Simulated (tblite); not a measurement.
**Geometry relaxation of AlHCl2**

AlHCl2 (16603-84-2), SMILES [Cl][AlH][Cl], computed with GFN2-xTB geometry optimisation, gas phase (tblite 0.8.0).

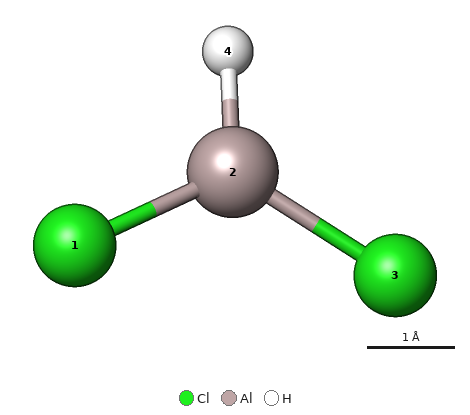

*The starting structure (ball-and-stick view, seen at a tilt; atoms are numbered from 1 in the order of the input). Sticks mark near contacts.*

Input file
```
{"job": {"kind": "relax", "xc": "GFN2-xTB", "basis": "xTB"}, "charge": 0, "multiplicity": 1}
Cl    -1.897200    -0.951200    -0.031600
Al    -0.011300     0.146400     0.065000
Cl     1.943900    -0.935900    -0.023200
H     -0.015000     1.750200    -0.056000
```

The first line tells a small driver script what to run in tblite; the rest is the geometry in Å.

Hardware: 1 CPU thread, shared host.

Launch command:
```bash
OMP_NUM_THREADS=1 python <driver script> task.json out
```

Output
```
step      E/eV     max force
  0    -294.01179    2.310
  1    -294.17582    2.038
  2    -294.36840    2.722
  3    -294.51158    0.713
  4    -294.54376    0.545
  5    -294.55714    0.358
  6    -294.56004    0.167
  7    -294.56094    0.091
  8    -294.56114    0.089
  9    -294.56187    0.068
 10    -294.56201    0.037
 11    -294.56205    0.014
 12    -294.56206    0.015
 13    -294.56210    0.025
 14    -294.56215    0.032
 15    -294.56219    0.026
 16    -294.56221    0.010
 17    -294.56221    0.003
```

Trajectory as extended XYZ (Å, eV, eV/Å), 18 frames, from step=0 to step=17
```
4
Properties=species:S:1:pos:R:3:forces:R:3 step=0 energy=-294.01179
Cl   -1.8972   -0.9512   -0.0316    1.7490   1.0240   0.1890
Al   -0.0113    0.1464    0.0650    0.2570  -1.2320  -0.5760
Cl    1.9439   -0.9359   -0.0232   -2.0110   1.1220   0.1870
H    -0.0150    1.7502   -0.0560    0.0060  -0.9140   0.2010
4
Properties=species:S:1:pos:R:3:forces:R:3 step=1 energy=-294.17582
Cl   -1.8722   -0.9366   -0.0289    1.5070   0.8670   0.1620
Al   -0.0076    0.1288    0.0568    0.2630  -0.9060  -0.5070
Cl    1.9152   -0.9198   -0.0205   -1.7790   0.9800   0.1620
H    -0.0149    1.7372   -0.0531    0.0090  -0.9410   0.1840
4
Properties=species:S:1:pos:R:3:forces:R:3 step=2 energy=-294.36840
Cl   -1.7242   -0.8514   -0.0130   -1.4010  -0.7100   0.0180
Al    0.0181    0.0393    0.0070   -0.8290   2.5910  -0.0960
Cl    1.7406   -0.8236   -0.0046    2.1940  -1.0750   0.0200
H    -0.0140    1.6453   -0.0351    0.0360  -0.8070   0.0580
4
Properties=species:S:1:pos:R:3:forces:R:3 step=3 energy=-294.51158
Cl   -1.7941   -0.8909   -0.0193    0.4120   0.2350   0.0710
Al    0.0017    0.0935    0.0265    0.1910   0.1200  -0.2470
Cl    1.8270   -0.8702   -0.0109   -0.6200   0.3450   0.0730
H    -0.0141    1.6771   -0.0420    0.0170  -0.7000   0.1040
4
Properties=species:S:1:pos:R:3:forces:R:3 step=4 energy=-294.54376
Cl   -1.7759   -0.8803   -0.0167    0.0920   0.0610   0.0510
Al    0.0049    0.0900    0.0181    0.0820   0.3550  -0.1820
Cl    1.8053   -0.8579   -0.0083   -0.1920   0.1220   0.0520
H    -0.0138    1.6577   -0.0388    0.0180  -0.5390   0.0790
4
Properties=species:S:1:pos:R:3:forces:R:3 step=5 energy=-294.55714
Cl   -1.7621   -0.8718   -0.0138   -0.1190  -0.0500   0.0330
Al    0.0079    0.0950    0.0085   -0.0590   0.3340  -0.1160
Cl    1.7878   -0.8476   -0.0054    0.1620  -0.0600   0.0340
H    -0.0132    1.6340   -0.0350    0.0160  -0.2240   0.0490
4
Properties=species:S:1:pos:R:3:forces:R:3 step=6 energy=-294.56004
Cl   -1.7621   -0.8715   -0.0129   -0.0800  -0.0270   0.0290
Al    0.0076    0.1012    0.0053   -0.0490   0.1270  -0.0960
Cl    1.7878   -0.8470   -0.0045    0.1160  -0.0350   0.0290
H    -0.0128    1.6269   -0.0336    0.0130  -0.0650   0.0380
4
Properties=species:S:1:pos:R:3:forces:R:3 step=7 energy=-294.56094
Cl   -1.7641   -0.8722   -0.0121   -0.0240   0.0040   0.0250
Al    0.0067    0.1054    0.0025   -0.0130  -0.0410  -0.0800
Cl    1.7903   -0.8477   -0.0037    0.0260   0.0130   0.0250
H    -0.0125    1.6240   -0.0325    0.0110   0.0250   0.0310
4
Properties=species:S:1:pos:R:3:forces:R:3 step=8 energy=-294.56114
Cl   -1.7648   -0.8722   -0.0116   -0.0160   0.0080   0.0220
Al    0.0063    0.1054    0.0009   -0.0020  -0.0540  -0.0710
Cl    1.7912   -0.8476   -0.0032    0.0090   0.0210   0.0220
H    -0.0123    1.6240   -0.0319    0.0100   0.0260   0.0270
4
Properties=species:S:1:pos:R:3:forces:R:3 step=9 energy=-294.56187
Cl   -1.7680   -0.8718   -0.0085   -0.0010   0.0130   0.0050
Al    0.0050    0.1037   -0.0094    0.0280  -0.0600  -0.0160
Cl    1.7943   -0.8460    0.0000   -0.0340   0.0370   0.0050
H    -0.0109    1.6237   -0.0279    0.0060   0.0100   0.0060
4
Properties=species:S:1:pos:R:3:forces:R:3 step=10 energy=-294.56201
Cl   -1.7687   -0.8713   -0.0073   -0.0060   0.0090  -0.0010
Al    0.0050    0.1022   -0.0130    0.0180  -0.0320   0.0040
Cl    1.7945   -0.8447    0.0011   -0.0170   0.0260  -0.0010
H    -0.0103    1.6234   -0.0264    0.0050  -0.0030  -0.0010
4
Properties=species:S:1:pos:R:3:forces:R:3 step=11 energy=-294.56205
Cl   -1.7688   -0.8709   -0.0070   -0.0110   0.0050  -0.0030
Al    0.0052    0.1013   -0.0141    0.0010  -0.0080   0.0090
Cl    1.7942   -0.8438    0.0014    0.0050   0.0130  -0.0030
H    -0.0101    1.6230   -0.0260    0.0050  -0.0100  -0.0030
4
Properties=species:S:1:pos:R:3:forces:R:3 step=12 energy=-294.56206
Cl   -1.7690   -0.8707   -0.0070   -0.0110   0.0050  -0.0030
Al    0.0053    0.1009   -0.0140   -0.0050  -0.0020   0.0090
Cl    1.7941   -0.8434    0.0014    0.0120   0.0080  -0.0030
H    -0.0100    1.6228   -0.0260    0.0050  -0.0110  -0.0030
4
Properties=species:S:1:pos:R:3:forces:R:3 step=13 energy=-294.56210
Cl   -1.7699   -0.8701   -0.0071   -0.0090   0.0040  -0.0020
Al    0.0054    0.0998   -0.0137   -0.0190   0.0090   0.0070
Cl    1.7945   -0.8421    0.0013    0.0250  -0.0010  -0.0020
H    -0.0095    1.6219   -0.0262    0.0040  -0.0130  -0.0030
4
Properties=species:S:1:pos:R:3:forces:R:3 step=14 energy=-294.56215
Cl   -1.7717   -0.8691   -0.0073   -0.0050   0.0040  -0.0010
Al    0.0052    0.0983   -0.0131   -0.0280   0.0160   0.0040
Cl    1.7956   -0.8400    0.0011    0.0310  -0.0090  -0.0010
H    -0.0086    1.6204   -0.0264    0.0020  -0.0110  -0.0020
4
Properties=species:S:1:pos:R:3:forces:R:3 step=15 energy=-294.56219
Cl   -1.7740   -0.8679   -0.0075    0.0010   0.0030   0.0000
Al    0.0045    0.0966   -0.0124   -0.0230   0.0130   0.0000
Cl    1.7974   -0.8376    0.0009    0.0230  -0.0100   0.0000
H    -0.0075    1.6184   -0.0266   -0.0010  -0.0060   0.0000
4
Properties=species:S:1:pos:R:3:forces:R:3 step=16 energy=-294.56221
Cl   -1.7751   -0.8673   -0.0076    0.0020   0.0020   0.0000
Al    0.0040    0.0960   -0.0122   -0.0080   0.0050  -0.0010
Cl    1.7986   -0.8367    0.0008    0.0090  -0.0050   0.0000
H    -0.0070    1.6175   -0.0267   -0.0030  -0.0020   0.0000
4
Properties=species:S:1:pos:R:3:forces:R:3 step=17 energy=-294.56221
Cl   -1.7751   -0.8673   -0.0076    0.0010   0.0020   0.0000
Al    0.0039    0.0961   -0.0122    0.0000   0.0000   0.0000
Cl    1.7988   -0.8368    0.0008    0.0020  -0.0020   0.0000
H    -0.0071    1.6175   -0.0266   -0.0030   0.0000   0.0000
```

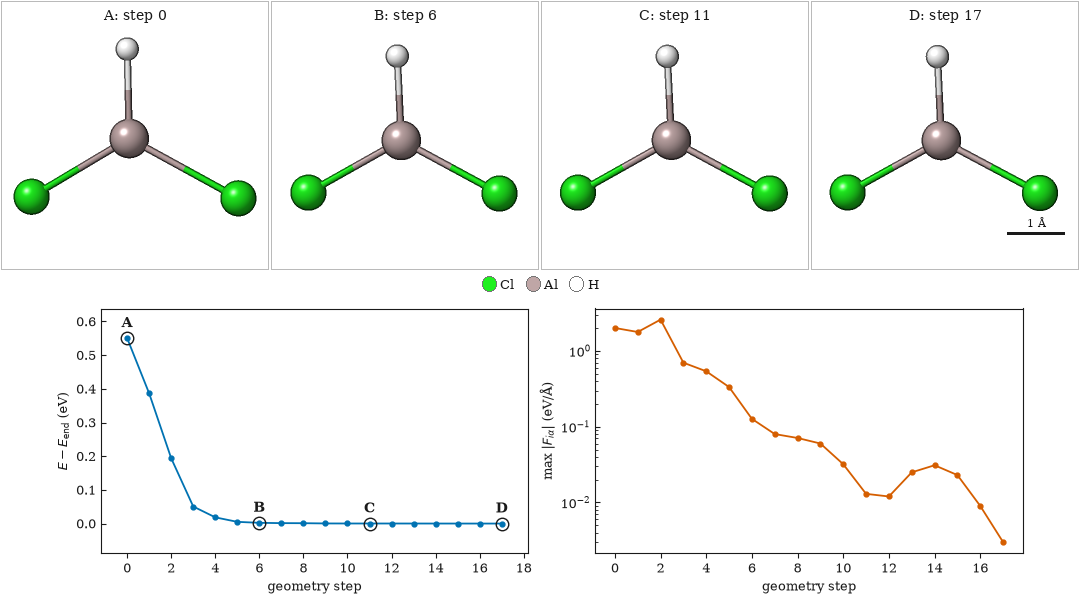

*Frames of the relaxation (ball-and-stick view, seen at a tilt) above the curves, on which the letters mark them (steps are counted from 0).*

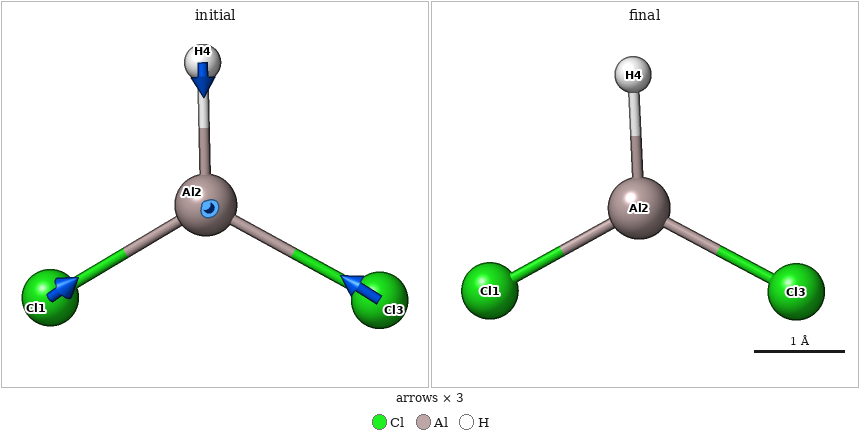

*Before (left) and after (right) the relaxation, at one scale (ball-and-stick view, seen at a tilt). The blue arrows give the displacements, magnified 3 times.*

Cl3 moves most after the best rigid fit: 0.18 Å. Largest moves by element: Cl 0.18 Å, H 0.14 Å, Al 0.09 Å. Distances before and after: Al2–Cl3 2.237 → 2.023 Å, Cl1–Al2 2.184 → 2.023 Å, Al2–H4 1.608 → 1.522 Å. Among the angles that change: Cl1–Al2–Cl3 120.7° → 124.1°. The energy falls by 0.550 eV in 17 geometry steps. The largest force component goes from 2 to 0.003 eV/Å. (Atoms are counted from 1 in the order of the input.)

Results in brief

| quantity | value |
| --- | --- |
| outcome | converged |
| total energy | −294.5622 eV |
| peak memory | 0.19 GiB |

The GFN2-xTB geometry optimisation behind this (4 atoms in its input) took 0.1 s of wall time on one thread of Arm Neoverse N1. The machine was shared, so the time is rough.
